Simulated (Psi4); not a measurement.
# UMP3/def2-SVP run of CH4F2NSi (SMILES [CH2][Si](N)(F)F)

What is the vertical ionisation energy of CH4F2NSi at UMP3/def2-SVP? 

The calculation is run with Psi4 1.11.

2 further runs of the same task are left out: 2 set aside as unsound or not needed.

## Step 1: The structure to begin with

CH4F2NSi has 9 atoms, charge 0, and is taken as a doublet. SMILES: `[CH2][Si](N)(F)F`. Geometry: relaxed at PBE0-D4/def2-TZVP. This is one conformer, not always the lowest.

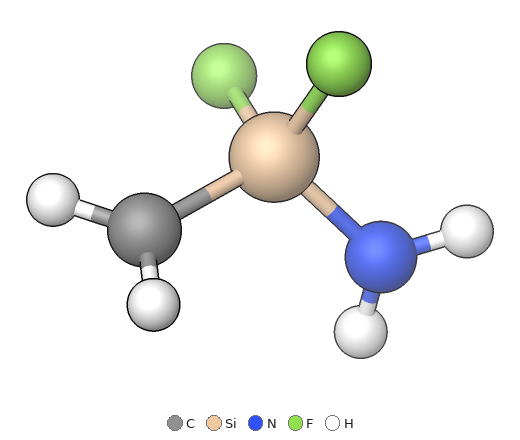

The structure, seen from a chosen angle (carbon grey, silicon light orange, nitrogen blue, fluorine green, hydrogen white).

## Step 2: A single-point energy at UMP3/def2-SVP

Input file calc.in:

```
memory 1600 MB

molecule geom {
  0 2
  C     -0.763100     1.160900    -0.667300
  Si     0.513100    -0.062600    -0.222300
  N      0.040900    -1.027100     1.079700
  F      0.867500    -0.865400    -1.552600
  F      1.891100     0.605000     0.209000
  H     -1.341000     1.694200     0.079700
  H     -0.975600     1.430100    -1.696400
  H     -0.863600    -1.465700     1.112900
  H      0.719500    -1.515700     1.640200
  symmetry c1
  no_reorient
  no_com
}

set globals {
  basis def2-SVP
  reference uhf
  puream true
  e_convergence 1e-09
  d_convergence 1e-08
  scf_type pk
  num_frozen_docc 9
  maxiter 100
  mp_type conv
}

e, wfn = energy('mp3', return_wfn=True)
print_variables()
```

Launch:

```console
$ psi4 calc.in calc.out -n 1
```

calc.out:

```text
[...]
  Running in c1 symmetry.
[...]
  Nuclear repulsion =  250.669711442249707
[...]
  Multiplicity = 2
[...]
  Nalpha       = 25
  Nbeta        = 24
[...]
    Number of basis functions: 94
[...]
   @UHF iter   1:  -582.13667416527653   -1.03002e+00   5.74652e-03 DIIS/ADIIS
[...]
   @UHF iter  14:  -582.26888295599485   -8.07177e-12   7.45221e-09 DIIS
[...]
   @S^2 Observed:                7.588331064E-01
[...]
    Orbital Energies [Eh]
    ---------------------
    Alpha Occupied:
       1A    -68.840913     2A    -26.273351     3A    -26.271119
       4A    -15.551999     5A    -11.251794     6A     -6.198986
       7A     -4.312654     8A     -4.311473     9A     -4.309485
      10A     -1.569361    11A     -1.546723    12A     -1.142483
      13A     -0.955819    14A     -0.774660    15A     -0.709040
      16A     -0.691356    17A     -0.688611    18A     -0.668726
      19A     -0.646576    20A     -0.629751    21A     -0.617749
      22A     -0.590009    23A     -0.529483    24A     -0.438524
      25A     -0.415490
    Alpha Virtual:
[...]
  @UHF Final Energy:  -582.26888295599485
   => Energetics <=
    Nuclear Repulsion Energy =            250.6697114422497066
    One-Electron Energy =               -1306.5795072924736360
    Two-Electron Energy =                 473.6409128942290749
    Total Energy =                       -582.2688829559947408
  UHF NO Occupations:
  HONO-2 :   23  A 1.9991982
  HONO-1 :   24  A 1.9969653
[...]
 Multipole Moments:
 ------------------------------------------------------------------------------------
     Multipole            Electronic (a.u.)      Nuclear  (a.u.)        Total (a.u.)
 ------------------------------------------------------------------------------------
 L = 1.  Multiply by 2.5417464519 to convert [e a0] to [Debye]
 Dipole X            :        -48.6844814           47.7303245           -0.9541569
 Dipole Y            :          5.9978237           -6.2387418           -0.2409181
 Dipole Z            :         20.3779508          -19.8687695            0.5091813
 Magnitude           :                                                    1.1080264
[...]
	SCS-MP2 Total Energy (a.u.)        :  -582.98918722612586
	SOS-MP2 Total Energy (a.u.)        :  -582.97986248360394
[...]
	SOS-PI-MP2 Total Energy (a.u.)     :  -583.03455321649699
[...]
	MP2 Total Energy (a.u.)            :  -583.00783671116972
[...]
	SCS-MP3 Total Energy (a.u.)        :  -582.99517109981161
[...]
	MP3 Total Energy (a.u.)            :  -583.03177220591272
[...]
```

Run time: 20 s. Hardware: 1 thread of Intel Xeon Platinum 8259CL at 2.50GHz (Skylake/Cascade Lake), shared host; peak memory 0.66 GiB.

## Step 3: The singlet cation

Input file ch4f2nsi.in:

```
memory 1.6 GB

molecule geom {
  1 1
  C     -0.763100     1.160900    -0.667300
  Si     0.513100    -0.062600    -0.222300
  N      0.040900    -1.027100     1.079700
  F      0.867500    -0.865400    -1.552600
  F      1.891100     0.605000     0.209000
  H     -1.341000     1.694200     0.079700
  H     -0.975600     1.430100    -1.696400
  H     -0.863600    -1.465700     1.112900
  H      0.719500    -1.515700     1.640200
  symmetry c1
}

set puream true
set e_convergence 1e-09
set d_convergence 1e-08
set scf_type pk
set num_frozen_docc 9
set mp_type conv

energy("mp3/def2-SVP")
```

Launch:

```console
$ psi4 ch4f2nsi.in ch4f2nsi.out -n 1
```

ch4f2nsi.out:

```text
[...]
  Running in c1 symmetry.
[...]
  Nuclear repulsion =  250.669711442249650
[...]
  Multiplicity = 1
[...]
  Nalpha       = 24
  Nbeta        = 24
[...]
    Number of basis functions: 94
[...]
   @RHF iter   1:  -581.75455559988904   -6.47901e-01   6.08606e-03 ADIIS/DIIS
[...]
   @RHF iter  14:  -581.91426539424378   -5.11591e-12   2.47878e-09 DIIS
[...]
    Orbital Energies [Eh]
    ---------------------
    Doubly Occupied:
       1A    -69.077366     2A    -26.475297     3A    -26.470405
       4A    -15.738750     5A    -11.658463     6A     -6.436107
       7A     -4.549258     8A     -4.548428     9A     -4.547183
      10A     -1.766170    11A     -1.742728    12A     -1.327875
      13A     -1.254300    14A     -0.992139    15A     -0.948334
      16A     -0.913322    17A     -0.895594    18A     -0.881793
      19A     -0.849966    20A     -0.839436    21A     -0.829823
      22A     -0.819883    23A     -0.785608    24A     -0.621531
[...]
  @RHF Final Energy:  -581.91426539424378
   => Energetics <=
    Nuclear Repulsion Energy =            250.6697114422496497
    One-Electron Energy =               -1295.2284387766976579
    Two-Electron Energy =                 462.6444619402043372
    Total Energy =                       -581.9142653942437846
[...]
 Multipole Moments:
 ------------------------------------------------------------------------------------
     Multipole            Electronic (a.u.)      Nuclear  (a.u.)        Total (a.u.)
 ------------------------------------------------------------------------------------
 L = 1.  Multiply by 2.5417464519 to convert [e a0] to [Debye]
 Dipole X            :          2.8951723           -5.9899898           -3.0948175
 Dipole Y            :          1.0758349            0.5185778            1.5944127
 Dipole Z            :         -2.8061272            2.7853026           -0.0208246
 Magnitude           :                                                    3.4814481
[...]
	SCS-MP2 Total Energy (a.u.)        :  -582.62539611891282
	SOS-MP2 Total Energy (a.u.)        :  -582.61838256399278
[...]
	SOS-PI-MP2 Total Energy (a.u.)     :  -582.67254542320427
[...]
	MP2 Total Energy (a.u.)            :  -582.63942322875289
[...]
	SCS-MP3 Total Energy (a.u.)        :  -582.63115590884854
[...]
	MP3 Total Energy (a.u.)            :  -582.66246238849590
[...]
```

Wall time 11 s (1 thread of Intel Xeon Platinum 8259CL at 2.50GHz (Skylake/Cascade Lake), shared host); peak memory 0.66 GiB.

## Step 4: Results

Level: UMP3/def2-SVP, 9 core orbitals frozen.

| quantity | value |
| --- | --- |
| doublet CH4F2NSi: total energy | -583.03177 Eh |
| doublet CH4F2NSi: HOMO energy (Hartree–Fock orbitals) (highest over α and β) | -11.31 eV |
| doublet CH4F2NSi: LUMO energy (Hartree–Fock orbitals) (lowest over α and β) | 2.09 eV |
| doublet CH4F2NSi: correlation energy (9 core orbitals frozen) | -762.9 mEh |
| doublet CH4F2NSi: ⟨S²⟩ of the reference determinant | 0.759 |
| singlet cation: total energy | -582.66246 Eh |
| singlet cation: HOMO energy (Hartree–Fock orbitals) | -16.91 eV |
| singlet cation: LUMO energy (Hartree–Fock orbitals) | -8.18 eV |
| singlet cation: HOMO–LUMO gap (Hartree–Fock orbitals) | 8.73 eV |
| singlet cation: correlation energy (9 core orbitals frozen) | -748.2 mEh |
| vertical ionisation energy (to the singlet cation) | 10.049 eV |

In words: The vertical ionisation energy comes to 10.05 eV (232 kcal/mol). Only the singlet of the ionised species was computed; a triplet could lie lower.
